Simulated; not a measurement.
# linear In chain under tension and compression

Does stretching change the magnetism or the channel count of the linear In chain?

Method: DFT PBE, plane waves, PAW; relaxation of a chain's period, in the first sound run; inputs show where later runs differ.

## (1) The starting structure

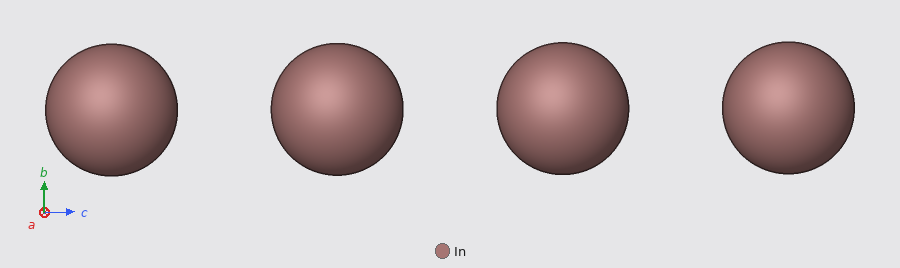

The cell as given, from the side, with the c axis across the page (indium brown). 1×1×3 cells are drawn. Some periodic images of atoms are drawn too.

The cell holds 1 atom: 1 In. Cell: a = 7.500 Å, b = 7.500 Å, c = 2.641 Å, α = 90.0°, β = 90.0°, γ = 90.0°. Vacuum lies along a and b. The structure's axis is c.

## (2) Relaxing the period

Band widths follow the bond lengths, so the chain is relaxed first. The atoms and the third cell vector are free; the box across stays fixed as vacuum. Moments are seeded so that a magnetic state can form if it lies lower. A Fermi-Dirac smearing is set since the result may be a metal. The pressure printed is a third of the stress's trace over the whole box, vacuum included; only the stress along the axis is relaxed.

Contents of input.yaml:

```yaml
crystal:
  lattice:
    - [7.5, 0.0, 0.0]
    - [0.0, 7.5, 0.0]
    - [0.0, 0.0, 2.6412]
  atoms:
    - { symbol: In, position: [0.5, 0.5, 0.0], spin: 0.5 }
magnetization:
  spin_polarized: true
kpoints:
  mp_grid: { grid: [1, 1, 31] }
scf:
  occupations: { method: fermi_dirac, width: 0.05 }
hamiltonian:
  xc: pbe
relax:
  cell: { fix: [a, b, alpha, beta, gamma] }
  max_steps: 60
```

On the command line:

```bash
$ dft run input.yaml --threads 4 --pin off --max-ram 8192MiB --backend cpu --events-out ev --progress --plain --runs-dir out
```

Numbers of over 12 decimals in the logs are rounded to 6 here.

The program printed:

```text
Engine: dft, x86_64-unknown-linux-gnu
Pseudopotentials: kind: paw
Pseudopotential: In, paw, valence charge 13, recommended cutoff 420 eV (normal), In.paw
Functional definition: PBE
  parameter kappa = 0.804
  parameter beta = 0.066725
  exchange = pbe_x(kappa = kappa, mu = beta*pi^2/3)
  correlation = pbe_c(beta = beta)
Crystal: 1 atoms, lattice volume = 148.567 Å³
Basis set: ecut = 420 eV, 2929 PW (Γ), exchange–correlation on 108×108×36 points (8 copies of the dense FFT grid, shifted against one another)
Bands: 11, of which v1, the nominal top of the filled ones, is band 7 counted from 1 (6 counted from 0)
Symmetry: 16 space group operations
Space group: P4/mmm (ITA 123), of the structure as read, at distance tolerance 5.3e-5 Å
Magnetic group: BNS 123.339 (UNI 999), of the structure as read, at distance tolerance 5.3e-5 Å
k-points: 16 of 31
Non-local potential: In, projectors of the file, l = 0: 2, l = 1: 2, l = 2: 2, l = 3: 2
PAW form: soft (Blöchl's): semilocal exchange-correlation on the pseudo side does not see the compensation charge
PAW one-centre angular grid: In, 590 points (default); XC on 64 Gauss nodes
Initial density: superposition of atomic densities (neutral atoms: chi_scale 0, normalization atom)
Starting moments: Σ|m| = 0.5 μB on 1 of 1 site
Initial wavefunctions: pseudopotential atomic-orbital guess
Functional: x = pbe(κ = 0.804, μ = 0.219515), c = pbe(β = 0.066725)
iter 1 solved again at ethr=1.43e-3 eV; its pass at ethr=3.10e-3 eV (dr2=1.86e-1 eV) is discarded
SCF iter   1: F=—  HF=-5596.550848 eV  |F-HF|=—  |Δ(HF+E_count)|=         —  Δρ=1.19e-2 (↑1.19e-2 ↓1.04e-2)  dr2=1.89e-1  dr2_m=1.41e-1  M=0.083 μB ∫|m|=0.083 μB  β_m=0.30  ethr=1.43e-3  ⟨swp⟩=1.0  Hψ=2921  notcnv=0
preconditioner: auto → LDOS  [metal: Δε(μ)=0.072 eV  Ē_g=16.227 eV  σ=0.050 eV  W_gap=0.33  n_scr=12 (ndim 8)  ℏωp=11.0 eV  f_vac=0.601  D(μ)=1.51/eV (n_scr^D=8)]
spin=Collinear: LDOS preconditioning applied to the charge; magnetization (m = ρ↑ − ρ↓) channel mixes plain (no charge-response kernel on spin).
SCF iter   2: F=—  HF=-5596.533653 eV  |F-HF|=—  |Δ(HF+E_count)|=   1.72e-2  Δρ=7.96e-3 (↑7.96e-3 ↓7.76e-3)  dr2=9.62e-2  dr2_m=7.08e-2  M=0.070 μB ∫|m|=0.070 μB  β_m=0.30  ethr=1.43e-3  ⟨swp⟩=1.9  Hψ=430  notcnv=0
SCF iter   3: F=—  HF=-5596.512892 eV  |F-HF|=—  |Δ(HF+E_count)|=   2.08e-2  Δρ=5.91e-3 (↑4.49e-3 ↓5.91e-3)  dr2=1.06e-2  dr2_m=3.56e-2  M=0.060 μB ∫|m|=0.060 μB  β_m=0.30  ethr=7.40e-4  ⟨swp⟩=2.7  Hψ=712  notcnv=0
SCF iter   4: F=—  HF=-5596.518909 eV  |F-HF|=—  |Δ(HF+E_count)|=   6.02e-3  Δρ=3.93e-3 (↑3.93e-3 ↓3.39e-3)  dr2=2.87e-3  dr2_m=1.79e-2  M=0.052 μB ∫|m|=0.052 μB  β_m=0.30  ethr=8.12e-5  ⟨swp⟩=2.0  Hψ=705  notcnv=0
SCF iter   5: F=—  HF=-5596.520761 eV  |F-HF|=—  |Δ(HF+E_count)|=   1.85e-3  Δρ=2.71e-3 (↑2.71e-3 ↓2.48e-3)  dr2=9.77e-4  dr2_m=9.04e-3  M=0.045 μB ∫|m|=0.045 μB  β_m=0.30  ethr=2.21e-5  ⟨swp⟩=2.9  Hψ=591  notcnv=0
SCF iter   6: F=—  HF=-5596.522009 eV  |F-HF|=—  |Δ(HF+E_count)|=   1.25e-3  Δρ=1.84e-3 (↑1.84e-3 ↓1.83e-3)  dr2=5.06e-5  dr2_m=4.56e-3  M=0.039 μB ∫|m|=0.039 μB  β_m=0.30  ethr=7.52e-6  ⟨swp⟩=2.4  Hψ=599  notcnv=0
SCF iter   7: F=—  HF=-5596.522606 eV  |F-HF|=—  |Δ(HF+E_count)|=   5.97e-4  Δρ=1.30e-3 (↑1.30e-3 ↓1.30e-3)  dr2=1.87e-5  dr2_m=2.30e-3  M=0.034 μB ∫|m|=0.035 μB  β_m=0.30  ethr=3.89e-7  ⟨swp⟩=1.7  Hψ=421  notcnv=0
Mixer restart at iter 7: flushing history
spin-set hold released at iteration 7 (site moments contracting): the magnetisation degrees of freedom join the quasi-Newton model from the next iteration; the mixer history was flushed
SCF iter   8: F=—  HF=-5596.522915 eV  |F-HF|=—  |Δ(HF+E_count)|=   3.09e-4  Δρ=9.28e-4 (↑9.28e-4 ↓9.26e-4)  dr2=1.11e-5  dr2_m=1.17e-3  M=0.030 μB ∫|m|=0.030 μB  β_m=0.65  ethr=1.44e-7  ⟨swp⟩=1.3  Hψ=372  notcnv=0
SCF iter   9: F=—  HF=-5596.523336 eV  |F-HF|=—  |Δ(HF+E_count)|=   4.20e-4  Δρ=6.13e-5 (↑5.54e-5 ↓6.13e-5)  dr2=5.36e-7  dr2_m=4.58e-6  M=0.015 μB ∫|m|=0.016 μB  β_m=0.82  ethr=8.54e-8  ⟨swp⟩=2.5  Hψ=676  notcnv=0
SCF iter  10: F=—  HF=-5596.523368 eV  |F-HF|=—  |Δ(HF+E_count)|=   3.24e-5  Δρ=4.13e-5 (↑3.81e-5 ↓4.13e-5)  dr2=1.28e-7  dr2_m=2.14e-6  M=0.010 μB ∫|m|=0.011 μB  β_m=0.91  ethr=4.12e-9  ⟨swp⟩=2.6  Hψ=598  notcnv=0
SCF iter  11: F=—  HF=-5596.523395 eV  |F-HF|=—  |Δ(HF+E_count)|=   2.68e-5  Δρ=5.14e-6 (↑5.14e-6 ↓4.11e-6)  dr2=4.34e-8  dr2_m=1.63e-8  M=0.001 μB ∫|m|=0.001 μB  β_m=0.96  ethr=7.69e-10  ⟨swp⟩=5.8  Hψ=1253  notcnv=0
SCF iter  12: F=—  HF=-5596.523395 eV  |F-HF|=—  |Δ(HF+E_count)|=   2.28e-7  Δρ=2.52e-6 (↑2.52e-6 ↓2.48e-6)  dr2=3.09e-8  dr2_m=9.15e-10  M=0.000 μB ∫|m|=0.000 μB  β_m=0.82  ethr=3.34e-10  ⟨swp⟩=4.0  Hψ=1037  notcnv=0
SCF iter  13: F=—  HF=-5596.523395 eV  |F-HF|=—  |Δ(HF+E_count)|=  3.96e-10  Δρ=5.69e-7 (↑5.69e-7 ↓3.07e-7)  dr2=1.51e-9  dr2_m=1.29e-10  M=0.000 μB ∫|m|=0.000 μB  β_m=0.91  ethr=2.38e-10  ⟨swp⟩=3.8  Hψ=941  notcnv=0
SCF iter  14: F=-5596.523395 eV  HF=-5596.523395 eV  |F-HF|=1.82e-11  |Δ(HF+E_count)|=   2.23e-9  Δρ=8.32e-8 (↑8.32e-8 ↓6.36e-8)  dr2=7.81e-11  dr2_m=1.45e-12  M=0.000 μB ∫|m|=0.000 μB  ethr=1.16e-11  ⟨swp⟩=3.0  Hψ=813  notcnv=0
WARN: the starting moments were not kept: the SCF closed with an absolute magnetisation of 4.5e-6 μB, where they sum to 0.5 μB in size (1 site). That is at most 0.1 of that sum. Measured as dr2_m measures the in/out step, that magnetisation stands 1.1e-12 eV from none, at or under the dr2_threshold of 1.0e-7 eV: it is no larger than a step whose dr2_m would equal this threshold. The system may hold no moment; this SC [...]
SCF 1 converged in 14 iterations: F = -5596.523395 eV  dr2 = 7.81e-11
  greatest PAW one-centre occupation: 0.982 electrons in one spin orbital (limit 2), on the In atom at site 0 (counted from 0), in its partial waves of l = 2
relax step   1: F+E_penalty+E_count = -5596.52339507 eV  Δ(F+E_penalty+E_count) = +0.000e0 eV  max|allowed force component| = 0.000e0 eV/Å  Δτ_max = 0.0000 Å  P = +0.879 GPa  Ω = 148.567 Å³  fix = [a, b, alpha, beta, gamma]  reactions: a +0.205, b +0.205 GPa  (14 SCF iters, dr2 threshold 1.00e-7 eV, accepted)
Crystal: 1 atoms, lattice volume = 154.362 Å³
Basis set: ecut = 420 eV, 3073 PW (Γ), exchange–correlation on 108×108×36 points (8 copies of the dense FFT grid, shifted against one another)
Initial density: handed on by an earlier stage of this run
Starting moments: Σ|m| = 0.5 μB on 1 of 1 site; this step starts from the density that it was given
Initial wavefunctions: those handed on with the density
[...]
SCF iter   9: F=-5596.611584 eV  HF=-5596.611584 eV  |F-HF|=9.49e-10  |Δ(HF+E_count)|=   2.25e-9  Δρ=3.61e-7 (↑3.61e-7 ↓3.59e-7)  dr2=1.34e-13  dr2_m=1.91e-10  M=-0.004 μB ∫|m|=0.004 μB  β_m=0.99  ethr=1.00e-12  ⟨swp⟩=1.0  Hψ=1046  notcnv=0
iter 10 did not close the SCF: its close was put off for a magnetic moment that had not settled (scf_convergence_deferred on its scf_iter line)
SCF iter  10: F=-5596.611584 eV  HF=-5596.611584 eV  |F-HF|=8.78e-10  |Δ(HF+E_count)|=   4.94e-9  Δρ=3.47e-7 (↑3.47e-7 ↓3.47e-7)  dr2=4.61e-13  dr2_m=1.77e-10  M=-0.004 μB ∫|m|=0.004 μB  β_m=1.00  ethr=1.00e-12  ⟨swp⟩=1.0  Hψ=1090  notcnv=0
SCF iter  11: F=-5596.611584 eV  HF=-5596.611584 eV  |F-HF|=6.46e-11  |Δ(HF+E_count)|=   5.93e-8  Δρ=8.39e-8 (↑8.39e-8 ↓7.93e-8)  dr2=5.49e-12  dr2_m=8.41e-12  M=-0.001 μB ∫|m|=0.001 μB  ethr=1.00e-12  ⟨swp⟩=1.0  Hψ=1336  notcnv=0
the starting moments were not kept: the SCF closed with an absolute magnetisation of 9.2e-4 μB, where they sum to 0.5 μB in size (1 site). That is at most 0.1 of that sum. Measured as dr2_m measures the in/out step, that magnetisation stands 4.0e-8 eV from none, at or under the dr2_threshold of 1.0e-7 eV: it is no larger than a step whose dr2_m would equal this threshold.
SCF 3 converged in 11 iterations: F = -5596.611584 eV  dr2 = 5.49e-12
relax step   3: F+E_penalty+E_count = -5596.61158436 eV  Δ(F+E_penalty+E_count) = -3.801e-2 eV  max|allowed force component| = 0.000e0 eV/Å  Δτ_max = 0.0000 Å  P = +0.231 GPa  Ω = 160.757 Å³  energy of the carried Pulay correction = -7.615e-4 eV  fix = [a, b, alpha, beta, gamma]  reactions: a +0.169, b +0.169 GPa  (11 SCF iters, dr2 threshold 1.00e-7 eV, accepted)
[...]
relax step   4: F+E_penalty+E_count = -5596.61289765 eV  Δ(F+E_penalty+E_count) = -1.313e-3 eV  max|allowed force component| = 0.000e0 eV/Å  Δτ_max = 0.0000 Å  P = +0.059 GPa  Ω = 163.556 Å³  energy of the carried Pulay correction = -9.270e-4 eV  fix = [a, b, alpha, beta, gamma]  reactions: a +0.168, b +0.168 GPa  (11 SCF iters, dr2 threshold 1.00e-7 eV, accepted)
[...]
relax step   5: F+E_penalty+E_count = -5596.61343924 eV  Δ(F+E_penalty+E_count) = -5.416e-4 eV  max|allowed force component| = 0.000e0 eV/Å  Δτ_max = 0.0000 Å  P = +0.106 GPa  Ω = 162.690 Å³  energy of the carried Pulay correction = -8.762e-4 eV  fix = [a, b, alpha, beta, gamma]  reactions: a +0.168, b +0.168 GPa  (6 SCF iters, dr2 threshold 6.35e-8 eV, accepted)
Basis set: ecut = 420 eV, 3185 PW (Γ), exchange–correlation on 108×108×40 points (8 copies of the dense FFT grid, shifted against one another)
Initial wavefunctions: pseudopotential atomic-orbital guess (no wavefunctions were taken with the density)
iter 1 solved again at ethr=3.87e-7 eV; its pass at ethr=3.10e-3 eV (dr2=5.03e-5 eV) is discarded
SCF iter   1: F=—  HF=-5596.613848 eV  |F-HF|=—  |Δ(HF+E_count)|=         —  Δρ=2.45e-5 (↑2.45e-5 ↓2.45e-5)  dr2=7.29e-7  dr2_m=2.66e-12  M=0.000 μB ∫|m|=0.000 μB  β_m=0.30  ethr=3.87e-7  ⟨swp⟩=2.8  Hψ=3196  notcnv=0
preconditioner: auto → LDOS  [metal: Δε(μ)=0.107 eV  Ē_g=15.656 eV  σ=0.050 eV  W_gap=0.41  n_scr=12 (ndim 8)  ℏωp=10.5 eV  f_vac=0.627  D(μ)=2.26/eV (n_scr^D=8)]
spin=Collinear: LDOS preconditioning applied to the charge; magnetization (m = ρ↑ − ρ↓) channel mixes plain (no charge-response kernel on spin).
SCF iter   2: F=—  HF=-5596.613848 eV  |F-HF|=—  |Δ(HF+E_count)|=   5.36e-7  Δρ=1.58e-5 (↑1.58e-5 ↓1.58e-5)  dr2=2.64e-7  dr2_m=2.13e-12  M=0.000 μB ∫|m|=0.000 μB  β_m=0.50  ethr=5.61e-9  ⟨swp⟩=2.1  Hψ=558  notcnv=0
SCF iter   3: F=—  HF=-5596.613857 eV  |F-HF|=—  |Δ(HF+E_count)|=   8.61e-6  Δρ=3.55e-6 (↑3.54e-6 ↓3.55e-6)  dr2=1.23e-8  dr2_m=1.34e-12  M=0.000 μB ∫|m|=0.000 μB  β_m=0.59  ethr=2.03e-9  ⟨swp⟩=2.1  Hψ=574  notcnv=0
SCF iter   4: F=—  HF=-5596.613857 eV  |F-HF|=—  |Δ(HF+E_count)|=   2.10e-7  Δρ=3.32e-7 (↑3.31e-7 ↓3.32e-7)  dr2=2.35e-10  dr2_m=1.26e-12  M=0.000 μB ∫|m|=0.000 μB  β_m=0.77  ethr=9.44e-11  ⟨swp⟩=2.0  Hψ=570  notcnv=0
SCF iter   5: F=—  HF=-5596.613859 eV  |F-HF|=—  |Δ(HF+E_count)|=   2.40e-6  Δρ=7.53e-8 (↑7.53e-8 ↓6.03e-8)  dr2=8.59e-11  dr2_m=1.24e-12  M=0.000 μB ∫|m|=0.000 μB  β_m=0.89  ethr=1.81e-12  ⟨swp⟩=3.4  Hψ=656  notcnv=0
SCF iter   6: F=—  HF=-5596.613859 eV  |F-HF|=—  |Δ(HF+E_count)|=  8.97e-10  Δρ=4.99e-8 (↑4.99e-8 ↓2.89e-8)  dr2=3.44e-11  dr2_m=1.25e-12  M=0.000 μB ∫|m|=0.000 μB  β_m=0.94  ethr=1.00e-12  ⟨swp⟩=2.0  Hψ=412  notcnv=0
SCF iter   7: F=-5596.613859 eV  HF=-5596.613859 eV  |F-HF|=2.73e-12  |Δ(HF+E_count)|=  1.73e-10  Δρ=3.53e-8 (↑3.53e-8 ↓2.64e-8)  dr2=3.39e-12  dr2_m=1.30e-12  M=0.000 μB ∫|m|=0.000 μB  ethr=1.00e-12  ⟨swp⟩=3.5  Hψ=1335  notcnv=0
the starting moments were not kept: the SCF closed with an absolute magnetisation of 4.8e-4 μB, where they sum to 0.5 μB in size (1 site). That is at most 0.1 of that sum.
SCF 6 converged in 7 iterations: F = -5596.613859 eV  dr2 = 3.39e-12
relax step   6: F+E_penalty+E_count = -5596.61385917 eV  Δ(F+E_penalty+E_count) = -4.199e-4 eV  max|allowed force component| = 0.000e0 eV/Å  Δτ_max = 0.0000 Å  P = +0.104 GPa  Ω = 162.690 Å³  fix = [a, b, alpha, beta, gamma]  reactions: a +0.167, b +0.167 GPa  stress off target by 2.34e-2 GPa on what of the cell is left free  SCF on the basis re-selected at this cell (its energy is not comparable with the rows above)  (7 SCF iters)
basis re-selected at this cell: Δ(F+E_penalty+E_count) = -4.199e-4 eV, ΔP = -0.003 GPa vs the last step (what re-selecting the basis moved, of the pressure what is left beyond the Pulay correction that the steps carried, after the strain that the cell walked since its last selection, with what the two solves' SCF thresholds leave and, on support functions, any second-order correction that the steps lacked; it is no measure of the basis error at this ecutwfc). The dense FFT grid was sized anew with the basis: this SCF ran on 54×54×20 points, the steps before it on 54×54×18, so part of this shift can come from that change (see relax.cell in the input reference). [rest of the remark cut]
SCF converged after 7 iterations
Magnetization: 0.0005 μB (6.5002 up, 6.4998 down)
Absolute magnetization: 0.0005 μB (∫|ρ↑−ρ↓|, with the PAW one-centre terms)
Spin contamination: 0.0000 ħ² per cell (⟨S²⟩ above its minimum at these occupations)
Per-site moments (μB) at R_I (Å): [(9.959072474433272e-5, 1.193062)]
Free energy (F): -5596.613859 eV
Harris-Foulkes:  -5596.613859 eV  (|F-HF|=2.73e-12)
Internal energy: -5596.595182 eV  (E = F + TS)
E sigma→0 (E₀):  -5596.604521 eV
Entropy (-TS):   -0.018677 eV (-18.677 meV/atom)
Fermi energy:    -1.149512 eV
--- Per-component energies (eV) ---
  E_band       = -173.940003
  E_kinetic    = 239.867277
  E_local      = -2491.471909  (includes V_loc(G=0)·N_el)
  E_nonlocal   = 365.517715
  E_hartree    = 1053.626959
  E_xc         = -214.760055
  E_vxc        = -98.067689  (∫ρ·V_xc dr)
  E_paw        = -4150.887999  (= ΣΔE_a)
  E_vpaw       = -297.039237  (= ΣTr[D̂ρ^β])
  E_aug_tail   = 0.000026  (compensation charges beyond the density's cutoff)
  E_ewald      = -398.487196
  E_smearing   = -0.018677  (= −TS)
  E_closure    = 0.000000  (closes the sum)
  Σ components = -5596.613859   (vs F -5596.613859, Δ=0.00e0)
--- Forces (eV/Å), atoms counted from 1 ---
  atom   1  In     0.00000000     0.00000000     0.00000000
  max |Σ_I F_I| component: 0.00e0 eV/Å
--- Stress (GPa, compression-positive) ---
        0.166979       0.000000       0.000000
        0.000000       0.166979       0.000000
        0.000000       0.000000      -0.023359
  P = ⅓ Tr σ = 0.1035 GPa (1.035 kbar)
--- Relaxed structure (5 steps of the walk, 5 accepted, 1 SCFs on fresh bases) ---
  F+E_penalty+E_count = -5596.61385917 eV   max|allowed force component| = 0.000e0 eV/Å   (the final SCF, on the basis selected at the relaxed cell)
  cell:  # Å, volume = 162.6903 Å³
    - [7.5, 0.0, 0.0]
    - [0.0, 7.5, 0.0]
    - [0.0, 0.0, 2.892272]
  atoms:
    - { symbol: In, position: [0.5, 0.5, 0.0] }
```

Run time: 14 s. Hardware: 4 threads of AMD EPYC 7R43, shared host; peak memory 0.41 GiB.

Step by step:

| step | energy less that of the first step (eV) | largest force component (eV/Å) | pressure (GPa) | volume (Å³) |
| --- | --- | --- | --- | --- |
| 1 | 0.0000 | 0.0000 | 0.88 | 148.57 |
| 2 | -0.0502 | 0.0000 | 0.51 | 154.36 |
| 3 | -0.0882 | 0.0000 | 0.23 | 160.76 |
| 4 | -0.0895 | 0.0000 | 0.06 | 163.56 |
| 5 | -0.0900 | 0.0000 | 0.11 | 162.69 |
| 6* | -0.0905 | 0.0000 | 0.10 | 162.69 |

Relaxation steps marked * repeat the geometry before them on a plane-wave basis chosen anew for their cell, so energy and pressure can jump there.

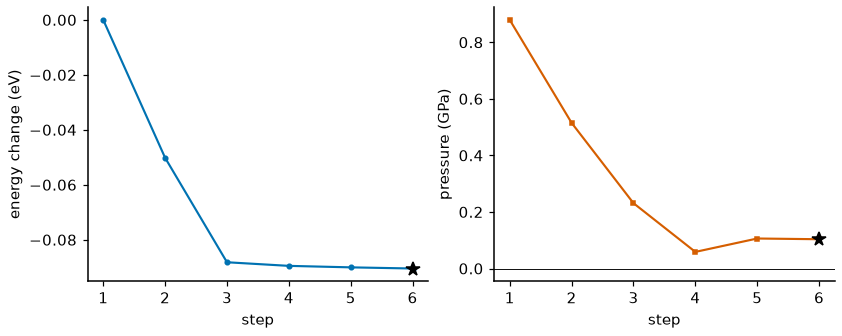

Energy and pressure along the relaxation. Stars mark steps on a basis chosen anew.

| cell as run | before | after | change |
| --- | --- | --- | --- |
| c (Å) | 2.641 | 2.892 | +9.5 % |

Final coordinates:

```cif
data_structure
_symmetry_space_group_name_H-M 'P 1'
_symmetry_Int_Tables_number 1
_cell_length_a 7.5000
_cell_length_b 7.5000
_cell_length_c 2.8923
_cell_angle_alpha 90.000
_cell_angle_beta 90.000
_cell_angle_gamma 90.000
_cell_volume 162.69
loop_
_atom_site_label
_atom_site_type_symbol
_atom_site_fract_x
_atom_site_fract_y
_atom_site_fract_z
_atom_site_occupancy
In1 In 0.50000 0.50000 0.00000 1
```

Numbers from this step:

```yaml
energy_at_zero_smearing: -5596.6045 eV
cell_length_along_the_wire: 2.892 Å
```

The cell's length comes to 2.892 Å with no moment.

(Part 1 of 3 ends here.)

[Logs are printed without paths, hosts, clocks, repeated set-up lines and the standing remarks that a program may print on its own settings, such as how far it seeks lower states.]

[Hosts, paths, dates, database ids (printed as entryN), source tags and the programs' standing remarks are cut or masked in the printed files.]
